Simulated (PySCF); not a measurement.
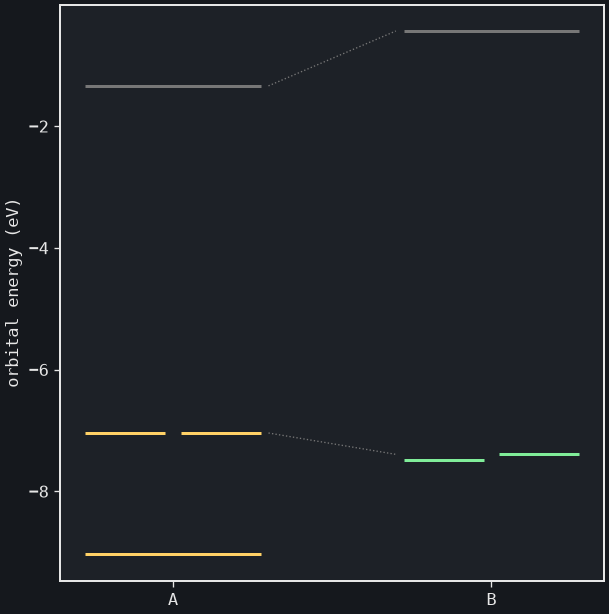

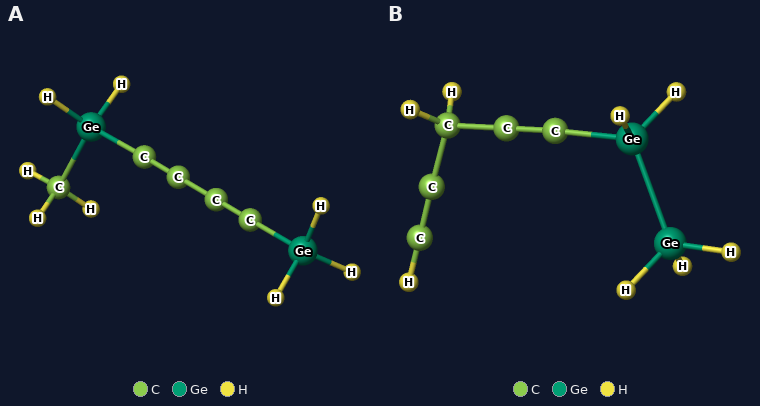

Related molecules: A is C₅H₈Ge₂, SMILES [CH3][GeH2][C]#CC#[C][GeH3], singlet; B is C₅H₈Ge₂, SMILES C#CCC#[C][GeH2][GeH3], singlet. Frontier orbital energies, B3LYP/def2-SVPD with PySCF, at a GFN2-xTB geometry (no frequency check); drawn are at most three filled levels and, in grey, the LUMO with any level within 0.03 eV of it; dotted lines join the HOMOs and the LUMOs.

Q: What does the change do to the frontier levels?

A: From A to B the HOMO falls by 0.35 eV and the LUMO rises by 0.90 eV, so the separation goes from 5.70 to 6.96 eV.

Caveats, for all or some of the runs: the tight-binding geometry is rougher than a DFT one and adds to the error.

Cost: of two timed runs behind this (TDDFT B3LYP/def2-SVPD; inputs of 15 atoms), the shorter needed 1.9 min of wall time and the longer 2 min, on one thread of Arm Neoverse N1. The hosts were shared with other jobs, which can slow a run.
